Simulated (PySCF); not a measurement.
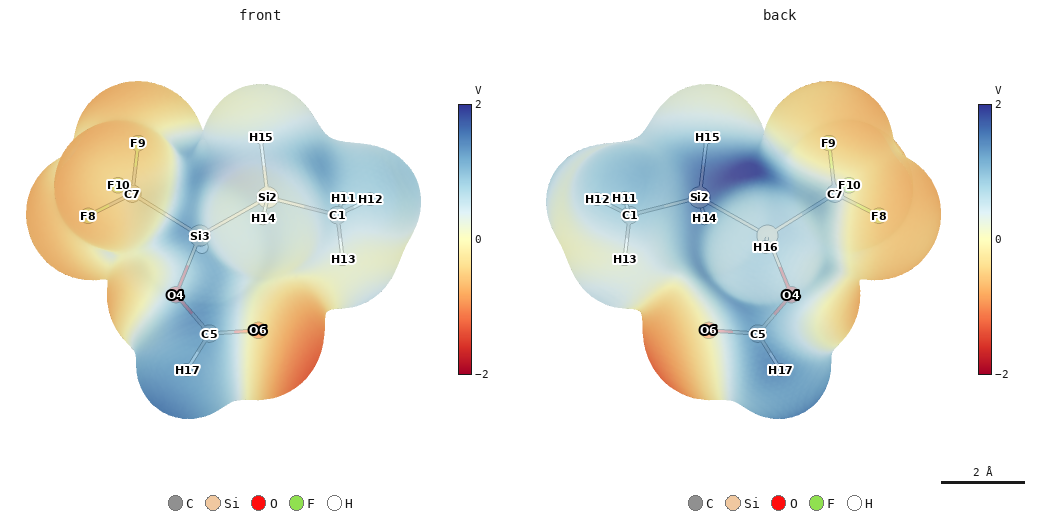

Figure. C3H7F3O2Si2. The molecular electrostatic potential painted on the density surface at 0.002 e/bohr³, seen from the front and from behind; the colour scale runs from red (negative) to blue (positive).

Geometry: GFN2-xTB.

Computed with PBE0/pcSseg-1, SCF density, gas phase, non-relativistic in PySCF.

Input file:

```
{"job": {"kind": "nmr", "xc": "PBE0", "basis": "pcSseg-1"}, "charge": 0, "multiplicity": 1}
C      2.466117    -0.921308    -0.499290
Si     1.377277     0.414021     0.291285
Si    -0.793318     0.196692    -0.508104
O     -1.774595    -0.627068     0.573753
C     -1.399425    -1.764045     1.103899
O     -0.344782    -2.290048     0.903429
C     -1.707098     1.910767    -0.409082
F     -3.020060     1.873556    -0.688767
F     -1.166562     2.791697    -1.280814
F     -1.593354     2.486704     0.806882
H      2.515238    -0.812503    -1.579428
H      3.481685    -0.871315    -0.118855
H      2.078877    -1.911944    -0.278670
H      1.389451     0.285010     1.758293
H      1.891662     1.752157    -0.042855
H     -1.231218    -0.323233    -1.807150
H     -2.176894    -2.177112     1.765562
```

Command:

```sh
OMP_NUM_THREADS=1 python probes_run.py task.json out
```

> Where is the surface potential most negative and most positive?

The most negative region (about −1.2 V) lies over O6, the most positive (about +1.9 V) over Si3. O6 is a likely acceptor of a hydrogen bond.

Cost: the PBE0/pcSseg-1 NMR shielding run behind this (17 atoms in its input) needed 85 s on one thread of Intel Xeon at 2.7 GHz, with a peak memory of 0.95 GiB. The host was shared with other jobs, which can slow a run.
